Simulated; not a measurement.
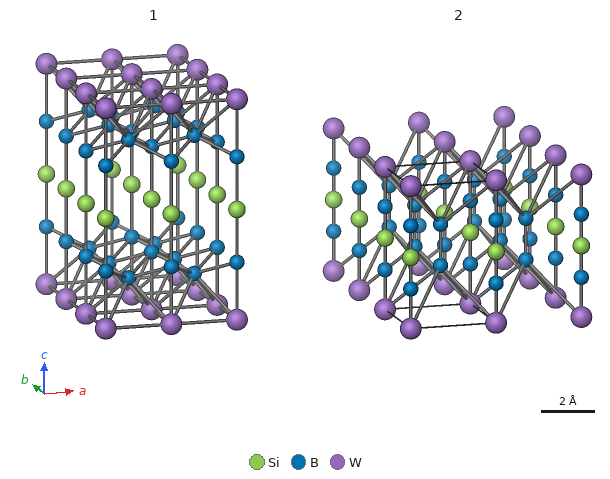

Two geometries of a crystal of SiB₄W (a generated structure, set up in P4/mmm) (coarse preliminary run), drawn at one scale. One is the start of a relaxation, the other its converged end. Style: ball-and-stick. Shown: the cell of the calculation, repeated 2 × 3 × 1 with one cell outlined, slightly off an axis.

These are results of DFT PBE, scalar-relativistic, plane waves, PAW, not measurements. (plane-wave cutoff 420 eV; k-point mesh 6 × 6 × 4; occupations gaussian; smearing width 0.1 eV; no spin polarisation; cell and atoms relaxed; force threshold 0.04 eV/Å; at most 70 steps)

Which geometry has the lower energy?

Structure 1 is the relaxed one. The largest moves relative to the cell, 1.46 Å, are those of B atoms. W and Si stay in place. The volume changes by −8.5 %, with a = b 3.423 → 2.632 Å (−23.1 %), c 5.621 → 8.696 Å (+54.7 %). Near-neighbour distances that change, for instance: B–B 1.632 → 5.447 Å, B–Si 1.246 → 2.079 Å, W–W 3.423 → 2.632 Å, Si–Si 3.423 → 2.632 Å. Bonds break, among them: B–B (1.63 → 5.45 Å). The space group stays P4/mmm (No. 123). After 22 accepted moves (24 points after the start) the energy has fallen by 34.727 eV per cell of the calculation. The largest force component goes from 33 to 0.0094 eV/Å. The pressure goes from 128.04 to −0.06 GPa. The SCF was repeated twice at an unchanged geometry on a basis and grid sized afresh for the cell, which shifted the energy by 0.711 eV per cell of the calculation at most.

Time and hardware: the PBE cell relaxation behind this (6 atoms in its input) took 2.4 min of wall time on one thread of Intel Xeon at 2.5 GHz (Skylake/Cascade Lake), with a peak memory of 0.39 GiB. Launch command: `dft run input.yaml --threads 1 --pin off --max-ram 2560MiB --backend cpu --events-out ev --progress --plain --runs-dir out`. The host was shared, and the program was a development build.
